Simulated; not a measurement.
# linear K chain: one bond drawn out

Wanted: the passage from contact to tunnelling in a linear K chain.

Calculated with an electronic-structure code; DFT PBE, plane waves, PAW; relaxation of a chain's period, in the first sound run; inputs show where later runs differ.

### 1. The starting structure

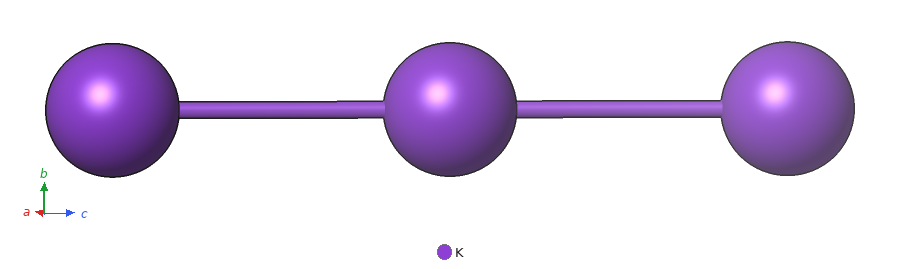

Start, viewed from the side, with the c axis across the page; potassium purple. 1×1×2 cells are drawn. Some periodic images of atoms are drawn too.

The cell holds 1 atom: 1 K. Cell: a = 12.000 Å, b = 12.000 Å, c = 3.776 Å, α = 90.0°, β = 90.0°, γ = 90.0°. Vacuum lies along a and b. The structure's axis is c.

### 2. Relaxing the period

Band widths follow the bond lengths, so the chain is relaxed first. The atoms and the third cell vector are free; the box across stays fixed as vacuum. Moments are seeded so that a magnetic state can form if it lies lower. A Fermi-Dirac smearing is set since the result may be a metal. The pressure printed is a third of the stress's trace over the whole box, vacuum included; only the stress along the axis is relaxed.

input.yaml reads:

```yaml
crystal:
  lattice:
    - [12.0, 0.0, 0.0]
    - [0.0, 12.0, 0.0]
    - [0.0, 0.0, 3.7758]
  atoms:
    - { symbol: K, position: [0.5, 0.5, 0.0], spin: 0.5 }
magnetization:
  spin_polarized: true
kpoints:
  mp_grid: { grid: [1, 1, 22] }
scf:
  occupations: { method: fermi_dirac, width: 0.05 }
hamiltonian:
  xc: pbe
relax:
  cell: { fix: [a, b, alpha, beta, gamma] }
  max_steps: 60
```

On the command line:

```bash
$ dft run input.yaml --threads 8 --pin off --max-ram 16384MiB --backend cpu --events-out ev --progress --plain --runs-dir out
```

Numbers of over 12 decimals in the logs are rounded to 6 here.

The program printed:

```text
Engine: dft, aarch64-unknown-linux-gnu
Pseudopotentials: kind: paw
Pseudopotential: K, paw, valence charge 9, recommended cutoff 420 eV (normal), K.paw
Functional definition: PBE
  parameter kappa = 0.804
  parameter beta = 0.066725
  exchange = pbe_x(kappa = kappa, mu = beta*pi^2/3)
  correlation = pbe_c(beta = beta)
Crystal: 1 atoms, lattice volume = 543.715 Å³
Basis set: ecut = 420 eV, 10621 PW (Γ), exchange–correlation on 162×162×54 points (8 copies of the dense FFT grid, shifted against one another)
Bands: 9, of which v1, the nominal top of the filled ones, is band 5 counted from 1 (4 counted from 0)
Symmetry: 16 space group operations
Space group: P4/mmm (ITA 123), of the structure as read, at distance tolerance 8.2e-5 Å
Magnetic group: BNS 123.339 (UNI 999), of the structure as read, at distance tolerance 8.2e-5 Å
k-points: 12 of 22
Non-local potential: K, projectors of the file, l = 0: 3, l = 1: 2, l = 2: 2
PAW form: soft (Blöchl's): semilocal exchange-correlation on the pseudo side does not see the compensation charge
PAW one-centre angular grid: K, 110 points (default); XC on 64 Gauss nodes
Initial density: superposition of atomic densities (neutral atoms: chi_scale 0, normalization atom)
Starting moments: Σ|m| = 0.5 μB on 1 of 1 site
Initial wavefunctions: pseudopotential atomic-orbital guess
Functional: x = pbe(κ = 0.804, μ = 0.219515), c = pbe(β = 0.066725)
iter 1 solved again at ethr=2.82e-4 eV; its pass at ethr=3.10e-3 eV (dr2=2.54e-2 eV) is discarded
SCF iter   1: F=—  HF=-1537.203467 eV  |F-HF|=—  |Δ(HF+E_count)|=         —  Δρ=4.96e-3 (↑4.96e-3 ↓4.21e-3)  dr2=2.98e-2  dr2_m=1.03e-1  M=0.019 μB ∫|m|=0.030 μB  β_m=0.30  ethr=2.82e-4  ⟨swp⟩=1.1  Hψ=2407  notcnv=0
eigensolver tolerance schedule calibrated: the retry pair's looser diagonalisation under-reported the residual by θ = 0.15 (0.14/decade); ethr = c·dr2/N_el runs at the constant in force after the calibration composes with the one it found (an armed cap, an earlier calibration), c = 4.9e-2
preconditioner: auto → Resta (q_TF=auto, 1.377 Å⁻¹)  ε∞=1.4  [insulator: Δε(μ)=0.190 eV  Ē_g=2.577 eV  σ=0.050 eV  W_gap=0.74  n_scr=20 (ndim 8)  ℏωp=1.6 eV  f_vac=0.676  D(μ)=0.51/eV (n_scr^D=0)  ε∞_Penn≈1.4  vacuum switching on, ρ_ref=4.8e-4 e/Å³]
spin=Collinear: Resta preconditioning applied to the charge; magnetization (m = ρ↑ − ρ↓) channel mixes plain (no charge-response kernel on spin).
SCF iter   2: F=—  HF=-1537.232631 eV  |F-HF|=—  |Δ(HF+E_count)|=   2.92e-2  Δρ=3.45e-3 (↑3.45e-3 ↓3.08e-3)  dr2=1.51e-2  dr2_m=5.22e-2  M=0.014 μB ∫|m|=0.022 μB  β_m=0.30  ethr=1.62e-4  ⟨swp⟩=3.2  Hψ=385  notcnv=0
SCF iter   3: F=—  HF=-1537.249449 eV  |F-HF|=—  |Δ(HF+E_count)|=   1.68e-2  Δρ=2.43e-3 (↑2.18e-3 ↓2.43e-3)  dr2=7.68e-4  dr2_m=2.64e-2  M=0.010 μB ∫|m|=0.016 μB  β_m=0.30  ethr=8.19e-5  ⟨swp⟩=3.2  Hψ=489  notcnv=0
SCF iter   4: F=—  HF=-1537.256162 eV  |F-HF|=—  |Δ(HF+E_count)|=   6.71e-3  Δρ=1.64e-3 (↑1.63e-3 ↓1.64e-3)  dr2=2.19e-5  dr2_m=1.34e-2  M=0.007 μB ∫|m|=0.012 μB  β_m=0.30  ethr=4.18e-6  ⟨swp⟩=2.3  Hψ=378  notcnv=0
SCF iter   5: F=—  HF=-1537.259527 eV  |F-HF|=—  |Δ(HF+E_count)|=   3.37e-3  Δρ=1.17e-3 (↑1.17e-3 ↓1.17e-3)  dr2=8.30e-6  dr2_m=6.79e-3  M=0.005 μB ∫|m|=0.009 μB  β_m=0.30  ethr=1.19e-7  ⟨swp⟩=2.0  Hψ=327  notcnv=0
SCF iter   6: F=—  HF=-1537.261212 eV  |F-HF|=—  |Δ(HF+E_count)|=   1.69e-3  Δρ=8.33e-4 (↑8.33e-4 ↓8.31e-4)  dr2=2.63e-7  dr2_m=3.45e-3  M=0.004 μB ∫|m|=0.007 μB  β_m=0.30  ethr=4.52e-8  ⟨swp⟩=2.2  Hψ=334  notcnv=0
Mixer restart at iter 6: flushing history
spin-set hold released at iteration 6 (site moments contracting): the magnetisation degrees of freedom join the quasi-Newton model from the next iteration; the mixer history was flushed
SCF iter   7: F=—  HF=-1537.262055 eV  |F-HF|=—  |Δ(HF+E_count)|=   8.43e-4  Δρ=5.94e-4 (↑5.94e-4 ↓5.93e-4)  dr2=1.39e-7  dr2_m=1.76e-3  M=0.003 μB ∫|m|=0.005 μB  β_m=0.65  ethr=1.43e-9  ⟨swp⟩=3.1  Hψ=422  notcnv=0
SCF iter   8: F=—  HF=-1537.262918 eV  |F-HF|=—  |Δ(HF+E_count)|=   8.63e-4  Δρ=8.72e-6 (↑8.72e-6 ↓8.56e-6)  dr2=2.09e-9  dr2_m=3.72e-7  M=0.000 μB ∫|m|=0.001 μB  β_m=0.82  ethr=7.56e-10  ⟨swp⟩=3.9  Hψ=513  notcnv=0
SCF iter   9: F=—  HF=-1537.262960 eV  |F-HF|=—  |Δ(HF+E_count)|=   4.13e-5  Δρ=2.65e-6 (↑2.65e-6 ↓2.63e-6)  dr2=4.56e-9  dr2_m=3.46e-8  M=0.000 μB ∫|m|=0.000 μB  β_m=0.91  ethr=1.14e-11  ⟨swp⟩=4.4  Hψ=595  notcnv=0
SCF iter  10: F=—  HF=-1537.262960 eV  |F-HF|=—  |Δ(HF+E_count)|=   1.95e-7  Δρ=3.94e-7 (↑2.75e-7 ↓3.94e-7)  dr2=5.42e-10  dr2_m=5.53e-10  M=0.000 μB ∫|m|=0.000 μB  β_m=0.91  ethr=1.14e-11  ⟨swp⟩=3.5  Hψ=544  notcnv=0
SCF iter  11: F=—  HF=-1537.262960 eV  |F-HF|=—  |Δ(HF+E_count)|=   7.77e-9  Δρ=1.56e-7 (↑1.42e-7 ↓1.56e-7)  dr2=1.44e-11  dr2_m=1.09e-10  M=0.000 μB ∫|m|=0.000 μB  β_m=0.95  ethr=2.95e-12  ⟨swp⟩=2.7  Hψ=438  notcnv=0
SCF iter  12: F=-1537.262960 eV  HF=-1537.262960 eV  |F-HF|=1.43e-11  |Δ(HF+E_count)|=   1.90e-9  Δρ=3.12e-8 (↑3.12e-8 ↓2.36e-8)  dr2=7.14e-12  dr2_m=1.72e-12  M=0.000 μB ∫|m|=0.000 μB  ethr=1.00e-12  ⟨swp⟩=2.5  Hψ=434  notcnv=0
WARN: the starting moments were not kept: the SCF closed with an absolute magnetisation of 3.1e-6 μB, where they sum to 0.5 μB in size (1 site). That is at most 0.1 of that sum. Measured as dr2_m measures the in/out step, that magnetisation stands 5.6e-13 eV from none, at or under the dr2_threshold of 1.0e-7 eV: it is no larger than a step whose dr2_m would equal this threshold. The system may hold no moment; this SC [...]
SCF 1 converged in 12 iterations: F = -1537.262960 eV  dr2 = 7.14e-12
  greatest PAW one-centre occupation: 0.989 electrons in one spin orbital (limit 2), on the K atom at site 0 (counted from 0), in its partial waves of l = 0
relax step   1: F+E_penalty+E_count = -1537.26295990 eV  Δ(F+E_penalty+E_count) = +0.000e0 eV  max|allowed force component| = 0.000e0 eV/Å  Δτ_max = 0.0000 Å  P = +0.075 GPa  Ω = 543.715 Å³  fix = [a, b, alpha, beta, gamma]  reactions: a -0.010, b -0.010 GPa  (12 SCF iters, dr2 threshold 1.00e-7 eV, accepted)
Crystal: 1 atoms, lattice volume = 547.586 Å³
Basis set: ecut = 420 eV, 10717 PW (Γ), exchange–correlation on 162×162×54 points (8 copies of the dense FFT grid, shifted against one another)
Initial density: handed on by an earlier stage of this run
Starting moments: Σ|m| = 0.5 μB on 1 of 1 site; this step starts from the density that it was given
Initial wavefunctions: those handed on with the density
iter 1 solved again at ethr=7.84e-7 eV; its pass at ethr=3.10e-3 eV (dr2=7.05e-5 eV) is discarded
[...]
iter 6 did not close the SCF: its close was put off for a magnetic moment that had not settled (scf_convergence_deferred on its scf_iter line)
SCF iter   6: F=-1537.296380 eV  HF=-1537.296380 eV  |F-HF|=3.79e-10  |Δ(HF+E_count)|=   8.02e-9  Δρ=8.63e-8 (↑8.63e-8 ↓6.71e-8)  dr2=3.27e-11  dr2_m=2.71e-11  M=-0.000 μB ∫|m|=0.000 μB  β_m=0.96  ethr=1.06e-11  ⟨swp⟩=1.0  Hψ=625  notcnv=0
SCF iter   7: F=-1537.296380 eV  HF=-1537.296380 eV  |F-HF|=3.23e-11  |Δ(HF+E_count)|=  5.89e-10  Δρ=1.54e-8 (↑1.54e-8 ↓1.52e-8)  dr2=1.02e-13  dr2_m=1.23e-12  M=-0.000 μB ∫|m|=0.000 μB  ethr=1.00e-12  ⟨swp⟩=1.0  Hψ=636  notcnv=0
the starting moments were not kept: the SCF closed with an absolute magnetisation of 2.8e-6 μB, where they sum to 0.5 μB in size (1 site). That is at most 0.1 of that sum. Measured as dr2_m measures the in/out step, that magnetisation stands 4.9e-13 eV from none, at or under the dr2_threshold of 1.0e-7 eV: it is no larger than a step whose dr2_m would equal this threshold.
SCF 3 converged in 7 iterations: F = -1537.296380 eV  dr2 = 1.02e-13
relax step   3: F+E_penalty+E_count = -1537.29638044 eV  Δ(F+E_penalty+E_count) = -2.770e-2 eV  max|allowed force component| = 0.000e0 eV/Å  Δτ_max = 0.0000 Å  P = +0.031 GPa  Ω = 574.092 Å³  energy of the carried Pulay correction = -1.974e-5 eV  fix = [a, b, alpha, beta, gamma]  reactions: a -0.010, b -0.010 GPa  (7 SCF iters, dr2 threshold 1.00e-7 eV, accepted)
[...]
relax step   4: F+E_penalty+E_count = -1537.30753361 eV  Δ(F+E_penalty+E_count) = -1.115e-2 eV  max|allowed force component| = 0.000e0 eV/Å  Δτ_max = 0.0000 Å  P = +0.002 GPa  Ω = 600.399 Å³  energy of the carried Pulay correction = -3.648e-5 eV  fix = [a, b, alpha, beta, gamma]  reactions: a -0.010, b -0.010 GPa  (7 SCF iters, dr2 threshold 3.20e-8 eV, accepted)
[...]
relax step   5: F+E_penalty+E_count = -1537.30830416 eV  Δ(F+E_penalty+E_count) = -7.706e-4 eV  max|allowed force component| = 0.000e0 eV/Å  Δτ_max = 0.0000 Å  P = -0.005 GPa  Ω = 608.523 Å³  energy of the carried Pulay correction = -4.158e-5 eV  fix = [a, b, alpha, beta, gamma]  reactions: a -0.010, b -0.010 GPa  (6 SCF iters, accepted)
Basis set: ecut = 420 eV, 11871 PW (Γ), exchange–correlation on 162×162×60 points (8 copies of the dense FFT grid, shifted against one another)
Initial wavefunctions: pseudopotential atomic-orbital guess (no wavefunctions were taken with the density)
iter 1 solved again at ethr=1.41e-6 eV; its pass at ethr=3.10e-3 eV (dr2=1.27e-4 eV) is discarded
SCF iter   1: F=—  HF=-1537.308335 eV  |F-HF|=—  |Δ(HF+E_count)|=         —  Δρ=4.47e-6 (↑4.47e-6 ↓4.47e-6)  dr2=5.54e-8  dr2_m=4.12e-12  M=-0.000 μB ∫|m|=0.000 μB  β_m=0.30  ethr=1.41e-6  ⟨swp⟩=2.8  Hψ=2604  notcnv=0
eigensolver tolerance schedule: the retry pair's looser diagonalisation over-reported the residual by 2298.08 of it (diagonalisation noise at an unbounded share of the residual, at the tolerance the schedule requests for it); recorded, not acted on — ethr = c·dr2/N_el stays at c = 1.0e-1
preconditioner: auto → Resta (q_TF=auto, 1.352 Å⁻¹)  ε∞=1.4  [insulator: Δε(μ)=0.218 eV  Ē_g=2.369 eV  σ=0.050 eV  W_gap=0.80  n_scr=20 (ndim 8)  ℏωp=1.5 eV  f_vac=0.702  D(μ)=0.68/eV (n_scr^D=0)  ε∞_Penn≈1.4  vacuum switching on, ρ_ref=4.1e-4 e/Å³]
spin=Collinear: Resta preconditioning applied to the charge; magnetization (m = ρ↑ − ρ↓) channel mixes plain (no charge-response kernel on spin).
SCF iter   2: F=—  HF=-1537.308391 eV  |F-HF|=—  |Δ(HF+E_count)|=   5.55e-5  Δρ=3.17e-6 (↑3.17e-6 ↓3.17e-6)  dr2=2.70e-8  dr2_m=2.79e-12  M=-0.000 μB ∫|m|=0.000 μB  β_m=0.63  ethr=6.15e-10  ⟨swp⟩=2.9  Hψ=381  notcnv=0
SCF iter   3: F=—  HF=-1537.308404 eV  |F-HF|=—  |Δ(HF+E_count)|=   1.35e-5  Δρ=2.54e-7 (↑2.54e-7 ↓2.53e-7)  dr2=6.59e-10  dr2_m=3.52e-13  M=-0.000 μB ∫|m|=0.000 μB  β_m=0.62  ethr=3.00e-10  ⟨swp⟩=2.8  Hψ=428  notcnv=0
SCF iter   4: F=—  HF=-1537.308403 eV  |F-HF|=—  |Δ(HF+E_count)|=   1.20e-6  Δρ=1.16e-7 (↑1.16e-7 ↓1.16e-7)  dr2=8.94e-11  dr2_m=1.62e-13  M=-0.000 μB ∫|m|=0.000 μB  β_m=0.81  ethr=7.33e-12  ⟨swp⟩=3.3  Hψ=328  notcnv=0
SCF iter   5: F=-1537.308403 eV  HF=-1537.308403 eV  |F-HF|=4.55e-12  |Δ(HF+E_count)|=   2.42e-8  Δρ=6.17e-9 (↑4.59e-9 ↓6.17e-9)  dr2=1.47e-12  dr2_m=1.95e-14  M=-0.000 μB ∫|m|=0.000 μB  ethr=1.00e-12  ⟨swp⟩=3.6  Hψ=870  notcnv=0
the starting moments were not kept: the SCF closed with an absolute magnetisation of 4.0e-7 μB, where they sum to 0.5 μB in size (1 site). That is at most 0.1 of that sum. Measured as dr2_m measures the in/out step, that magnetisation stands 9.6e-15 eV from none, at or under the dr2_threshold of 1.0e-11 eV: it is no larger than a step whose dr2_m would equal this threshold.
SCF 6 converged in 5 iterations: F = -1537.308403 eV  dr2 = 1.47e-12
relax step   6: F+E_penalty+E_count = -1537.30840320 eV  Δ(F+E_penalty+E_count) = -9.904e-5 eV  max|allowed force component| = 0.000e0 eV/Å  Δτ_max = 0.0000 Å  P = -0.005 GPa  Ω = 608.523 Å³  fix = [a, b, alpha, beta, gamma]  reactions: a -0.010, b -0.010 GPa  stress off target by 5.24e-3 GPa on what of the cell is left free  SCF on the basis re-selected at this cell (its energy is not comparable with the rows above)  (5 SCF iters)
basis re-selected at this cell: Δ(F+E_penalty+E_count) = -9.904e-5 eV, ΔP = +0.000 GPa vs the last step (what re-selecting the basis moved, of the pressure what is left beyond the Pulay correction that the steps carried, after the strain that the cell walked since its last selection, with what the two solves' SCF thresholds leave and, on support functions, any second-order correction that the steps lacked; it is no measure of the basis error at this ecutwfc). The dense FFT grid was sized anew with the basis: this SCF ran on 81×81×30 points, the steps before it on 81×81×27, so part of this shift can come from that change (see relax.cell in the input reference). [rest of the remark cut]
SCF converged after 5 iterations
Magnetization: -0.0000 μB (4.5000 up, 4.5000 down)
Absolute magnetization: 0.0000 μB (∫|ρ↑−ρ↓|, with the PAW one-centre terms)
Spin contamination: 0.0000 ħ² per cell (⟨S²⟩ above its minimum at these occupations)
Per-site moments (μB) at R_I (Å): [(-1.207813779818957e-7, 1.743166)]
Free energy (F): -1537.308403 eV
Harris-Foulkes:  -1537.308403 eV  (|F-HF|=4.55e-12)
Internal energy: -1537.302158 eV  (E = F + TS)
E sigma→0 (E₀):  -1537.305281 eV
Entropy (-TS):   -0.006245 eV (-6.245 meV/atom)
Fermi energy:    -1.910710 eV
--- Per-component energies (eV) ---
  E_band       = -179.085066
  E_kinetic    = 251.503164
  E_local      = -1310.064122  (includes V_loc(G=0)·N_el)
  E_nonlocal   = 13.188912
  E_hartree    = 528.696350
  E_xc         = -133.090284
  E_vxc        = -162.148045  (∫ρ·V_xc dr)
  E_paw        = -781.885816  (= ΣΔE_a)
  E_vpaw       = -28.957670  (= ΣTr[D̂ρ^β])
  E_aug_tail   = -0.000003  (compensation charges beyond the density's cutoff)
  E_ewald      = -105.650359
  E_smearing   = -0.006245  (= −TS)
  E_closure    = -0.000000  (closes the sum)
  Σ components = -1537.308403   (vs F -1537.308403, Δ=0.00e0)
--- Forces (eV/Å), atoms counted from 1 ---
  atom   1  K      0.00000000     0.00000000     0.00000000
  max |Σ_I F_I| component: 1.26e-29 eV/Å
--- Stress (GPa, compression-positive) ---
       -0.009858       0.000000       0.000000
        0.000000      -0.009858       0.000000
        0.000000       0.000000       0.005238
  P = ⅓ Tr σ = -0.0048 GPa (-0.048 kbar)
--- Relaxed structure (5 steps of the walk, 5 accepted, 1 SCFs on fresh bases) ---
  F+E_penalty+E_count = -1537.30840320 eV   max|allowed force component| = 0.000e0 eV/Å   (the final SCF, on the basis selected at the relaxed cell)
  cell:  # Å, volume = 608.5233 Å³
    - [12.0, 0.0, 0.0]
    - [0.0, 12.0, 0.0]
    - [0.0, 0.0, 4.225856]
  atoms:
    - { symbol: K, position: [0.5, 0.5, 0.0] }
```

Elapsed: 7.3 s, on 8 threads of Arm Neoverse V2, shared host; peak memory 0.81 GiB.

Relaxation path:

```
step  energy less that of the first step (eV)  largest force component (eV/Å)  pressure (GPa)  volume (Å³)
   1                                   0.0000                          0.0000            0.08       543.72
   2                                  -0.0057                          0.0000            0.07       547.59
   3                                  -0.0334                          0.0000            0.03       574.09
   4                                  -0.0446                          0.0000            0.00       600.40
   5                                  -0.0453                          0.0000           -0.01       608.52
  6*                                  -0.0454                          0.0000            0.00       608.52
```

Relaxation steps marked * repeat the geometry before them on a plane-wave basis chosen anew for their cell, so energy and pressure can jump there.

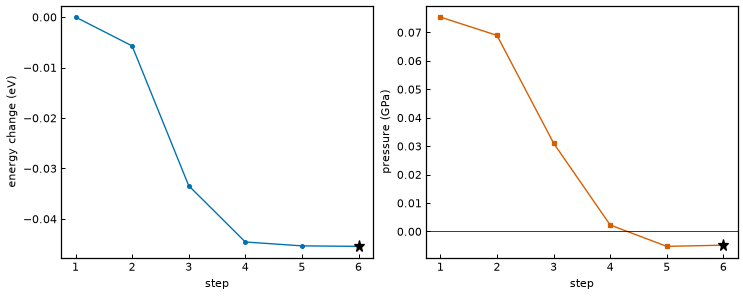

Energy and pressure along the relaxation. Stars mark steps on a basis chosen anew.

```
cell as run  before  after   change
      c (Å)   3.776  4.226  +11.9 %
```

Final coordinates:

```
K
1.0
    12.00000    0.00000    0.00000
     0.00000   12.00000    0.00000
     0.00000    0.00000    4.22586
K
1
Direct
  0.50000 0.50000 0.00000
```

Numbers from this step:

- energy at zero smearing: -1537.3053 eV
- cell length along the wire: 4.226 Å

The cell's length comes to 4.226 Å with no moment.

(Continued in part 2 of 4.)

[Logs are printed without paths, hosts, clocks, repeated set-up lines and the standing remarks that a program may print on its own settings, such as how far it seeks lower states.]

[Hosts, paths, dates, database ids (printed as entryN), source tags and the programs' standing remarks are cut or masked in the printed files.]
